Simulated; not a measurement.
A series of calculations on C₂H₄FNO

### Relaxation

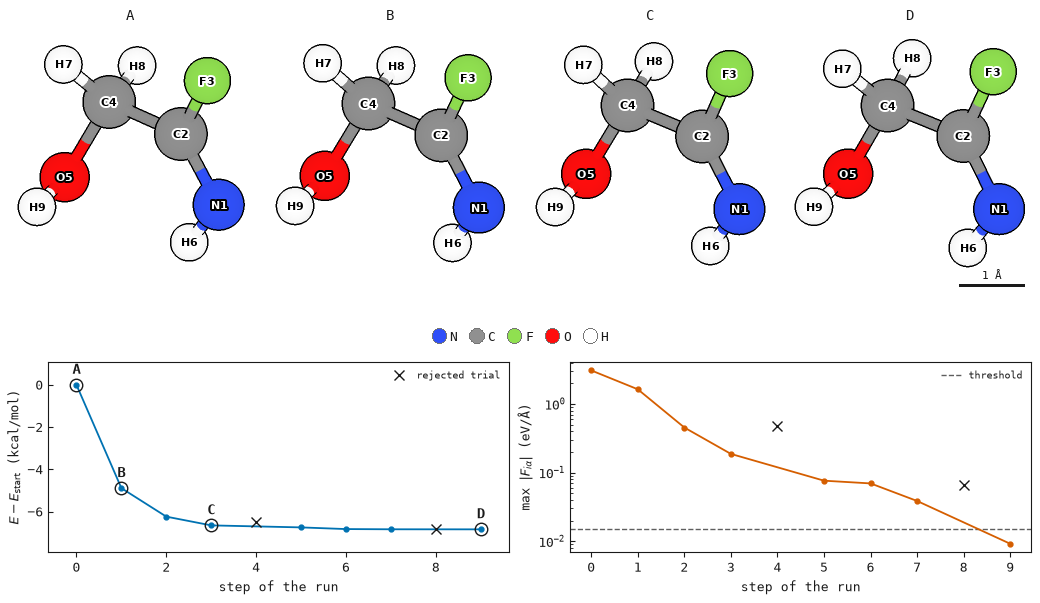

Frames of a relaxation of C2H4FNO, marked on the history of the run. Style: ball-and-stick. Shown from a free direction.

The run was meant to prepare an end point of a later path (torsion) calculation, from a guessed geometry; whether the relaxed structure still is that end point isn't judged here.

Method: RKS PBE-D4/def2-SVP.

Input file:
```yaml
crystal:
  periodic: [false, false, false]
  atoms:
    - { symbol: "N", position_ang: [-0.4473, 0.8247, 1.4131] }
    - { symbol: C, position_ang: [0.476, 0.3668, 0.7157] }
    - { symbol: F, position_ang: [1.696, 0.6929, 1.0547] }
    - { symbol: C, position_ang: [0.3448, -0.5545, -0.4584] }
    - { symbol: O, position_ang: [-1.0256, -0.4288, -1.0318] }
    - { symbol: H, position_ang: [-1.375, 0.519, 1.0065] }
    - { symbol: H, position_ang: [1.0527, -0.364, -1.2161] }
    - { symbol: H, position_ang: [0.4262, -1.5757, -0.1067] }
    - { symbol: H, position_ang: [-1.0593, 0.4732, -1.3942] }
basis:
  gaussian: { orbitals: def2-SVP }
hamiltonian:
  xc: pbe
  dispersion: d4
relax:
  f_tol: 0.015
  max_steps: 40
```

Launched with:
```bash
dft run input.yaml --threads 1 --pin off --max-ram 2048MiB --backend cpu --events-out ev --progress --plain --runs-dir out
```

Describe the path.

Answer. The atom that moves furthest after the best rigid fit is F3 (0.24 Å). By element the largest moves are F 0.24 Å, H 0.18 Å, N 0.11 Å, O 0.11 Å, C 0.06 Å. Near-neighbour distances that change, for instance: C4–O5 1.491 → 1.409 Å, C4–H7 1.054 → 1.116 Å, C2–F3 1.308 → 1.350 Å, C4–H8 1.083 → 1.112 Å. Bond angles that change, for instance: F3–C2–C4 116.0° → 111.0°, O5–C4–H7 109.0° → 113.9°, H7–C4–H8 110.7° → 105.9°. After 7 accepted moves (9 points after the start) the energy has fallen by 6.84 kcal/mol. The largest force component goes from 3.1 to 0.0092 eV/Å. The line search rejected the trial steps at points 4, 8 of the run, counted from 0. The run took 32 s on 1 thread of Arm Neoverse V2 (shared host), peak memory 0.14 GiB. From step 0 to 1: N1 moves most (0.05 Å), energy −4.89 kcal/mol. From step 1 to 3: F3 moves most (0.11 Å), energy −1.76 kcal/mol. From step 3 to 9: F3 moves most (0.09 Å), energy −0.19 kcal/mol.

### Relaxation

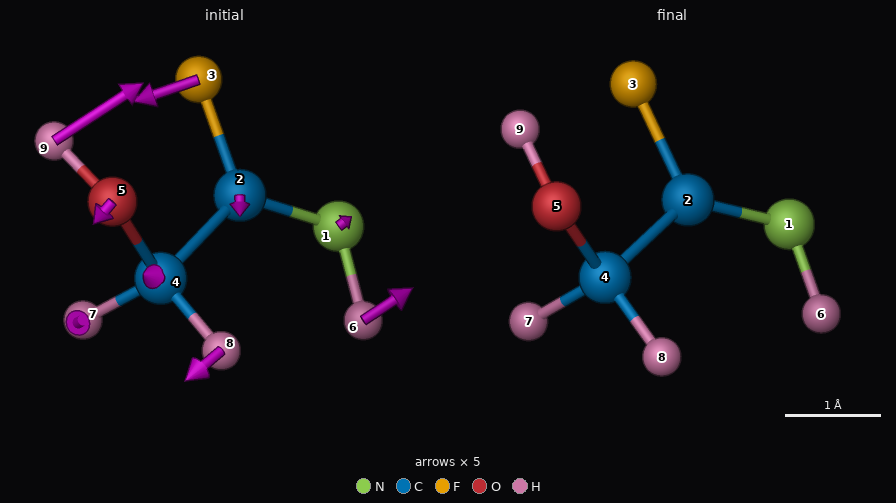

The structure of C2H4FNO before (left) and after (right) a relaxation, at one scale. The purple arrows give the displacements, 5 times their true length.

The picture is a ball-and-stick view, seen from a free direction.

The run was meant to prepare an end point of a later path (torsion) calculation, from a guessed geometry; whether the relaxed structure still is that end point isn't judged here.

Method: RKS PBE-D4/def2-SVP. (no spin polarisation; force threshold 0.015 eV/Å; at most 40 steps)

Describe what moved and what it gained.

Answer. Over 7 geometry steps the energy falls by 31.1 kJ/mol. Largest force component: 2.5 eV/Å at the start, 0.01 eV/Å at the end. H9 moves most after the best rigid fit: 0.23 Å. Largest moves by element: H 0.23 Å, F 0.15 Å, C 0.07 Å, O 0.07 Å, N 0.04 Å. Near-neighbour distances that change, for instance: C4–O5 1.491 → 1.406 Å, C4–H7 1.054 → 1.122 Å, C2–F3 1.308 → 1.362 Å, N1–H6 1.058 → 1.031 Å. Bond angles that change, for instance: F3–C2–C4 116.0° → 109.2°, C2–C4–H7 113.2° → 106.8°, N1–C2–C4 126.9° → 132.9°.

### Path

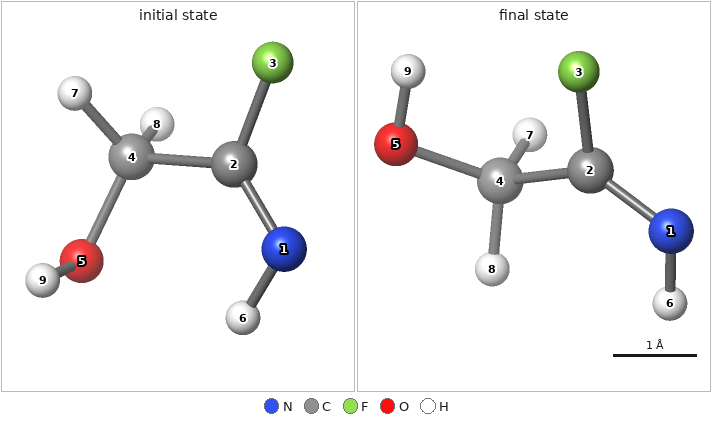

The two relaxed end points of a path for C$_{2}$H$_{4}$FNO. Style: ball-and-stick. Shown at a tilt.

Method: RKS PBE-D4/def2-SVP.

Set-up: 7 movable images; climbing image; force threshold 0.03 eV/Å; iteration limit 53.

Start:
```xyz
9

N    -0.4608    0.9283    1.4298
C     0.4368    0.3538    0.7555
F     1.7302    0.4682    1.1250
C     0.2990   -0.5194   -0.4786
O    -1.0158   -0.5240   -0.9853
H    -1.3713    0.6906    0.9983
H     1.0694   -0.2057   -1.2230
H     0.5555   -1.5637   -0.1950
H    -1.1546    0.3255   -1.4439
```

End:
```xyz
9

N    -0.0811    0.6053    1.8236
C     0.1027    0.5502    0.5777
F     0.4874    1.6904   -0.0605
C     0.0427   -0.5870   -0.4251
O    -0.5278   -0.2109   -1.6538
H    -0.3804   -0.3140    2.1813
H     1.0885   -0.9804   -0.5330
H    -0.5654   -1.4123   -0.0018
H    -0.0781    0.6123   -1.9257
```

Q: Predict the minimum-energy path and its barrier.

A: The highest point, image 4, lies 21.6 kJ/mol above the start and 9.8 kJ/mol above the end; the end is at +11.7 kJ/mol relative to the start. The motion is a rotation about the C2–C4 bond by about 130°. No bond forms or breaks between the ends. Among the angles between lasting bonds that change up to the highest image: C2–N1–H6 107.4° → 109.7°. The band converged in 6 iterations. The largest component of the band force went from 6.3 to 0.025 eV/Å. The climbing image converged on the top of the path. Its vibrational analysis gives one imaginary mode (103i cm⁻¹), as a transition state must have.

Energies of the converged images:

| image | path (Å) | E (kJ/mol) |
| --- | --- | --- |
| 0 | 0.00 | 0.0 |
| 1 | 0.51 | 3.6 |
| 2 | 1.02 | 11.6 |
| 3 | 1.53 | 18.8 |
| 4 | 2.04 | 21.6 |
| 5 | 2.49 | 20.1 |
| 6 | 2.95 | 16.4 |
| 7 | 3.41 | 13.0 |
| 8 | 3.87 | 11.7 |

The geometry at the top of the path:

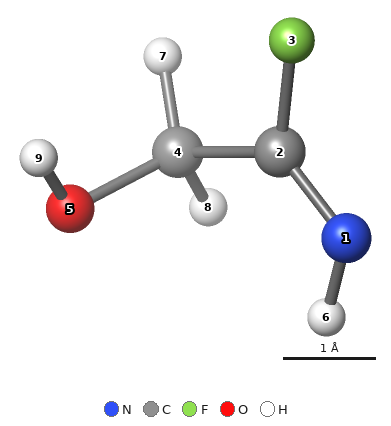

Cost: 2 min on 1 thread of Arm Neoverse V2, on a shared host, peak memory 0.12 GiB.
